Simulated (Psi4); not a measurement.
Run report: ZnHSF, energy and gradient calculation

- system: ZnHSF
- method: BLYP/6-31G*, RKS (Psi4 1.11)

The geometry comes from this level: PBE0-D4/def2-TZVP.

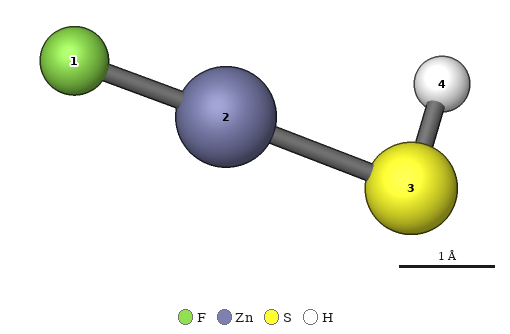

**Figure 1.** The input geometry (ball-and-stick view, seen at a tilt; atoms are numbered from 1 in the order of the input). Sticks mark near contacts.

### Input (job.inp)
```
memory 1600 MB

molecule m {
  0 1
  F     -0.398300     0.262000     2.366700
  Zn    -0.313000     0.146600     0.625200
  S     -0.240000     0.017700    -1.511000
  H      1.006900    -0.486700    -1.501200
  units angstrom
  symmetry c1
}

set puream true
set e_convergence 1e-09
set d_convergence 1e-08
set scf_type pk
set dft_radial_points 99
set dft_spherical_points 590

gradient('blyp/6-31G*')
```

Run on 1 thread of Intel Xeon (Sapphire Rapids), 16 GiB of memory available, shared host.

Launch command:
```bash
psi4 job.inp job.out -n 1
```

### Log
```
Psi4 1.11 release

gradient() will perform analytic gradient computation.

   => Loading Basis Set <=

    Name: 6-31G*
    Role: ORBITAL
    Keyword: BASIS

         ---------------------------------------------------------
                                   SCF
                              RKS Reference
                        1 Threads,   1525 MiB Core
         ---------------------------------------------------------

  ==> Geometry <==

    Molecular point group: c1
    Full point group: C1

    Geometry (in Angstrom), charge = 0, multiplicity = 1:

       Center              X                  Y                   Z               Mass
    ------------   -----------------  -----------------  -----------------  -----------------
         F           -0.102931531174     0.137547325588     2.063792150002    18.998403162730
         ZN          -0.017631531174     0.022147325588     0.322292150002    63.929142010000
         S            0.055368468826    -0.106752674412    -1.813907849998    31.972071174400
         H            1.302268468826    -0.611152674412    -1.804107849998     1.007825032230

  Running in c1 symmetry.

  Rotational constants: A =      9.57567  B =      0.08538  C =      0.08463 [cm^-1]
  Rotational constants: A = 287071.29796  B =   2559.71825  C =   2537.09582 [MHz]
  Nuclear repulsion =  233.564725576961962

  Charge       = 0
  Multiplicity = 1
  Electrons    = 56
  Nalpha       = 28
  Nbeta        = 28

  ==> Algorithm <==

  SCF Algorithm Type is PK.
  DIIS enabled.
  MOM disabled.
  Fractional occupation disabled.
  Guess Type is SAD.
  Energy threshold   = 1.00e-09
  Density threshold  = 1.00e-08
  Integral threshold = 1.00e-12

  ==> Primary Basis <==

  Basis Set: 6-31G*
    Blend: 6-31G*
    Number of shells: 28
    Number of basis functions: 68
    Number of Cartesian functions: 75
    Spherical Harmonics?: true
    Max angular momentum: 3

  ==> DFT Potential <==

   => LibXC <=

    Version 7.1.2

   => Composite Functional: BLYP <=

    BLYP GGA Exchange-Correlation Functional

    Deriv               =              1
    GGA                 =           TRUE
    Meta                =          FALSE

    Exchange Hybrid     =          FALSE
    MP2 Hybrid          =          FALSE

   => Exchange Functionals <=

    1.0000     XC_GGA_X_B88

   => Correlation Functionals <=

    1.0000     XC_GGA_C_LYP

   => LibXC Density Thresholds  <==

    XC_GGA_C_LYP:  1.00E-14
    XC_GGA_X_B88:  1.00E-15

   => Molecular Quadrature <=

    Radial Scheme          =       TREUTLER
    Pruning Scheme         =           NONE
    Nuclear Scheme         =       TREUTLER

    Blocking Scheme        =         OCTREE
    BS radius alpha        =              1
    Pruning alpha          =              1
    Radial Points          =             99
    Spherical Points       =            590
    Total Points           =         223654
    Total Blocks           =           1736
    Max Points             =            256
    Max Functions          =             66
    Weights Tolerance      =       1.00E-15

  ==> Integral Setup <==

  Using in-core PK algorithm.
   Calculation information:
      Number of atoms:                   4
      Number of AO shells:              28
      Number of primitives:             89
      Number of atomic orbitals:        75
      Number of basis functions:        68

      Integral cutoff                 1.00e-12
      Number of threads:                 1

  Performing in-core PK
  Using 5506062 doubles for integral storage.
  We computed 70815 shell quartets total.
  Whereas there are 82621 unique shell quartets.

  ==> DiskJK: Disk-Based J/K Matrices <==

    J tasked:                  Yes
    K tasked:                   No
    wK tasked:                  No
    Memory [MiB]:              825
    Schwarz Cutoff:          1E-12

  Cached 100.0% of DFT collocation blocks in 0.312 [GiB].

  Minimum eigenvalue in the overlap matrix is 2.3868885486E-02.
  Reciprocal condition number of the overlap matrix is 6.1989934185E-03.
    Using symmetric orthogonalization.

  ==> Pre-Iterations <==

  SCF Guess: Superposition of Atomic Densities via on-the-fly atomic UHF (no occupation information).

   -------------------------
    Irrep   Nso     Nmo
   -------------------------
     A         68      68
   -------------------------
    Total      68      68
   -------------------------

  ==> Iterations <==

                        Total Energy        Delta E     RMS |[F,P]|

   @RKS iter SAD: -2275.00045369545478   -2.27500e+03   0.00000e+00
   @RKS iter   1: -2275.45286156315342   -4.52408e-01   4.44147e-02 DIIS/ADIIS
   @RKS iter   2: -2230.79349130157607    4.46594e+01   9.71976e-02 DIIS/ADIIS
   @RKS iter   3: -2276.70720431232212   -4.59137e+01   3.55087e-02 DIIS/ADIIS
   @RKS iter   4: -2277.75349131977964   -1.04629e+00   4.98379e-03 DIIS/ADIIS
   @RKS iter   5: -2277.69466248924346    5.88288e-02   7.85017e-03 DIIS/ADIIS
   @RKS iter   6: -2277.78995307869400   -9.52906e-02   1.29796e-03 DIIS/ADIIS
   @RKS iter   7: -2277.79382201482986   -3.86894e-03   3.38242e-04 DIIS/ADIIS
   @RKS iter   8: -2277.79413854353379   -3.16529e-04   1.07456e-04 DIIS/ADIIS
   @RKS iter   9: -2277.79416818426080   -2.96407e-05   2.78501e-05 DIIS
   @RKS iter  10: -2277.79417002855325   -1.84429e-06   6.32090e-06 DIIS
   @RKS iter  11: -2277.79417011300802   -8.44548e-08   1.32478e-06 DIIS
   @RKS iter  12: -2277.79417011571377   -2.70575e-09   2.69212e-07 DIIS
   @RKS iter  13: -2277.79417011590340   -1.89630e-10   1.51915e-08 DIIS
   @RKS iter  14: -2277.79417011590431   -9.09495e-13   1.17355e-09 DIIS
  Energy and wave function converged.

  ==> Post-Iterations <==

   Electrons on quadrature grid:
      Ntotal   =   55.9999993044 ; deviation = -6.956e-07

    Orbital Energies [Eh]
    ---------------------

    Doubly Occupied:

       1A   -345.843345     2A    -88.115214     3A    -41.717488
       4A    -36.801374     5A    -36.800653     6A    -36.799827
       7A    -24.243678     8A     -7.677620     9A     -5.707992
      10A     -5.704732    11A     -5.698388    12A     -4.622098
      13A     -3.059773    14A     -3.058327    15A     -3.056327
      16A     -0.989628    17A     -0.663030    18A     -0.437899
      19A     -0.412190    20A     -0.407260    21A     -0.394959
      22A     -0.394790    23A     -0.364291    24A     -0.321883
      25A     -0.290468    26A     -0.286698    27A     -0.282291
      28A     -0.225991

    Virtual:

      29A     -0.073188    30A     -0.033269    31A     -0.017129
      32A     -0.001477    33A      0.076318    34A      0.124146
      35A      0.156686    36A      0.158041    37A      0.268763
      38A      0.336494    39A      0.364867    40A      0.376473
      41A      0.464580    42A      0.667772    43A      0.703772
      44A      0.704610    45A      0.721319    46A      0.898862
      47A      1.052205    48A      1.167119    49A      1.170523
      50A      1.317173    51A      1.628295    52A      1.628440
      53A      1.710605    54A      1.770368    55A      1.787086
      56A      1.787121    57A      1.943667    58A      1.946609
      59A      2.074977    60A      2.076697    61A      2.237516
      62A      2.237678    63A      2.266110    64A      2.268422
      65A      2.371222    66A      2.591021    67A      2.592037
      68A      3.275562

    Final Occupation by Irrep:
              A
    DOCC [    28 ]
    NA   [    28 ]
    NB   [    28 ]

  @RKS Final Energy: -2277.79417011590431

   => Energetics <=

    Nuclear Repulsion Energy =            233.5647255769619619
    One-Electron Energy =               -3637.7215567463758816
    Two-Electron Energy =                1234.1520971547540739
    DFT Exchange-Correlation Energy =    -107.7894361012439219
    Empirical Dispersion Energy =           0.0000000000000000
    VV10 Nonlocal Energy =                  0.0000000000000000
    Total Energy =                      -2277.7941701159043077

Computation Completed

Properties will be evaluated at   0.000000,   0.000000,   0.000000 [a0]

Properties computed using the SCF density matrix

 Multipole Moments:

 ------------------------------------------------------------------------------------
     Multipole            Electronic (a.u.)      Nuclear  (a.u.)        Total (a.u.)
 ------------------------------------------------------------------------------------

 L = 1.  Multiply by 2.5417464519 to convert [e a0] to [Debye]
 Dipole X            :         -1.0398658            1.3848560            0.3449903
 Dipole Y            :          0.6351824           -0.7877319           -0.1525495
 Dipole Z            :          4.6040995           -4.8825602           -0.2784607
 Magnitude           :                                                    0.4688603

 ------------------------------------------------------------------------------------

	total time  =          6 seconds =       0.10 minutes

         ------------------------------------------------------------
                                   SCF GRAD
         ------------------------------------------------------------

  ==> Geometry <==

    Molecular point group: c1
    Full point group: C1

    Geometry (in Angstrom), charge = 0, multiplicity = 1:

       Center              X                  Y                   Z               Mass
    ------------   -----------------  -----------------  -----------------  -----------------
         F           -0.102931531174     0.137547325588     2.063792150002    18.998403162730
         ZN          -0.017631531174     0.022147325588     0.322292150002    63.929142010000
         S            0.055368468826    -0.106752674412    -1.813907849998    31.972071174400
         H            1.302268468826    -0.611152674412    -1.804107849998     1.007825032230

  Nuclear repulsion =  233.564725576961962

  ==> Basis Set <==

  Basis Set: 6-31G*
    Blend: 6-31G*
    Number of shells: 28
    Number of basis functions: 68
    Number of Cartesian functions: 75
    Spherical Harmonics?: true
    Max angular momentum: 3

  ==> DirectJKGrad: Integral-Direct SCF Gradients <==

    Gradient:                    1
    J tasked:                  Yes
    K tasked:                   No
    wK tasked:                  No
    Integrals threads:           1
    Schwarz Cutoff:          1E-12

  ==> DFT Potential <==

   => LibXC <=

    Version 7.1.2

   => Composite Functional: BLYP <=

    BLYP GGA Exchange-Correlation Functional

    Deriv               =              1
    GGA                 =           TRUE
    Meta                =          FALSE

    Exchange Hybrid     =          FALSE
    MP2 Hybrid          =          FALSE

   => Exchange Functionals <=

    1.0000     XC_GGA_X_B88

   => Correlation Functionals <=

    1.0000     XC_GGA_C_LYP

   => LibXC Density Thresholds  <==

    XC_GGA_C_LYP:  1.00E-14
    XC_GGA_X_B88:  1.00E-15

   => Molecular Quadrature <=

    Radial Scheme          =       TREUTLER
    Pruning Scheme         =           NONE
    Nuclear Scheme         =       TREUTLER

    Blocking Scheme        =         OCTREE
    BS radius alpha        =              1
    Pruning alpha          =              1
    Radial Points          =             99
    Spherical Points       =            590
    Total Points           =         223654
    Total Blocks           =           1736
    Max Points             =            256
    Max Functions          =             66
    Weights Tolerance      =       1.00E-15

  -Total Gradient:
     Atom            X                  Y                   Z
    ------   -----------------  -----------------  -----------------
       1       -0.000455153373     0.000671778613     0.010515942004
       2        0.001554010621    -0.001229537187    -0.012956754523
       3        0.008365035239    -0.003356277940     0.000672408172
       4       -0.009470022793     0.003916109777     0.001759551643

	total time  =          4 seconds =       0.07 minutes

    Psi4 run time: 0:00:10.61
```

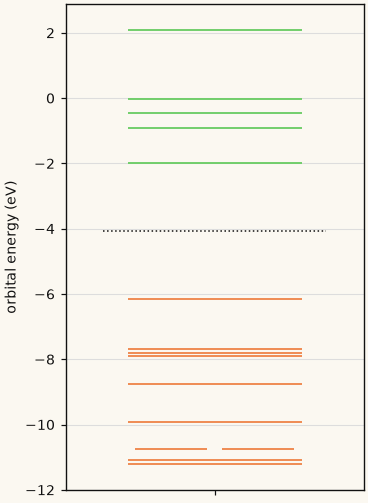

**Figure 2.** Orbital energies near the frontier; the dotted line parts filled from empty levels, and levels within 0.02 eV of each other stand side by side. Highest filled −6.15 eV, lowest empty −1.99 eV, 4.16 eV apart.

### Summary

| quantity | value |
| --- | --- |
| outcome | converged |
| total energy | −2277.794170 hartree |
| basis functions | 68 |
| largest force | 0.674 eV/Å |
| HOMO | −6.15 eV |
| LUMO | −1.99 eV |
| dipole moment | 1.19 D |
| wall time | 12 s |
| peak memory | 0.6 GiB |
